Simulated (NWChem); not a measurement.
Single-point calculation, with input and output: C₂H₆ClSi₂

C₂H₆ClSi₂, multiplicity 2, computed with CCSD/6-31G, UHF (NWChem 7.3.0).

The geometry comes from this level: PBE0-D4/def2-TZVP.

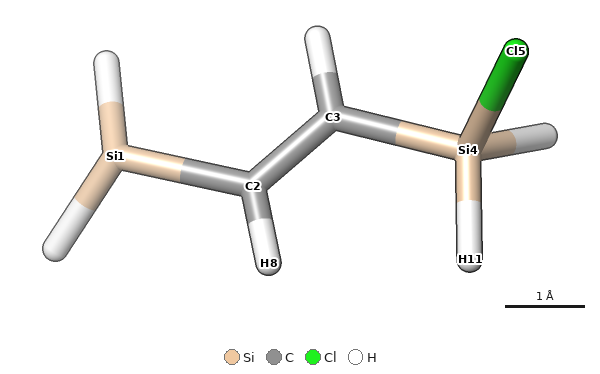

*The input geometry (stick view, seen at a tilt; atoms are numbered from 1 in the order of the input).*

Bond lengths as drawn: Cl–Si 2.06 Å, C–C 1.35 Å, C–H 1.09 Å, C–Si 1.84 to 1.85 Å and H–Si 1.48 to 1.49 Å.

## Input
```python
from ase.io import read
from ase.calculators.nwchem import NWChem

atoms = read('a.xyz')

calc = NWChem(
    label='a',
    theory='tce',
    memory='2200 mb',
    basis='6-31G',
    basispar='spherical bse',
    scf={'nopen': '1', 'uhf': None, 'thresh': '1e-08', 'maxiter': '80'},
    tce={'scf': None, 'ccsd': None, 'freeze': 'core 17', 'maxiter': '60'},
    task='energy',
)
atoms.calc = calc

print(f"energy = {atoms.get_potential_energy():.6f} eV")
```

## File a.xyz
```
11
C2H6ClSi2 ccsd
Si    -0.551800     1.527700     1.960600
C     -0.587800     0.448600     0.476400
C      0.489800    -0.176600    -0.037600
Si     0.374300    -1.301000    -1.500700
Cl     0.975400    -3.204800    -0.987000
H      0.811900     2.025500     2.275100
H     -1.578300     2.600400     1.950800
H     -1.562100     0.253900     0.025500
H      1.466300    -0.003800     0.415600
H      1.263700    -0.864800    -2.604300
H     -1.036100    -1.362000    -1.953900
```

## File a.nwi
```
title "a"

permanent_dir a

scratch_dir a

start a

geometry units angstrom nocenter noautosym noautoz
  Si -5.5179999999999996e-01 1.5277000000000001e+00 1.9605999999999999e+00
  C  -5.8779999999999999e-01 4.4860000000000000e-01 4.7639999999999999e-01
  C  4.8980000000000001e-01 -1.7660000000000001e-01 -3.7600000000000001e-02
  Si 3.7430000000000002e-01 -1.3009999999999999e+00 -1.5006999999999999e+00
  Cl 9.7540000000000004e-01 -3.2048000000000001e+00 -9.8699999999999999e-01
  H  8.1189999999999996e-01 2.0255000000000001e+00 2.2751000000000001e+00
  H  -1.5783000000000000e+00 2.6004000000000000e+00 1.9508000000000001e+00
  H  -1.5621000000000000e+00 2.5390000000000001e-01 2.5499999999999998e-02
  H  1.4662999999999999e+00 -3.8000000000000000e-03 4.1560000000000002e-01
  H  1.2637000000000000e+00 -8.6480000000000001e-01 -2.6042999999999998e+00
  H  -1.0361000000000000e+00 -1.3620000000000001e+00 -1.9539000000000000e+00
end

memory 2200 mb

basis spherical bse noprint
   * library 6-31G
end

scf
  nopen 1
  uhf
  thresh 1e-08
  maxiter 80
end
tce
  scf
  ccsd
  freeze core 17
  maxiter 60
end

task tce energy
```

Launched with:
```bash
export ASE_NWCHEM_COMMAND="nwchem PREFIX.nwi > PREFIX.nwo"
python run.py
```

## What the program printed
```
energy = -30388.347351 eV
```

## Summary

| quantity | value |
| --- | --- |
| outcome | converged |
| total energy | −1116.751176 hartree |
| SCF energy | −1116.392903 hartree |
| correlation energy | −0.358273 hartree |
| basis functions | 69 |
| ⟨S²⟩ | 0.944 |
| hardware | 1 thread of AMD EPYC (Zen 4), 16 GiB of memory available, shared host |
| wall time | 56 s |
| peak memory | 0.43 GiB |

## Notes

⟨S²⟩ is 0.94 against 0.75 for a pure state: the solution is spin-contaminated.
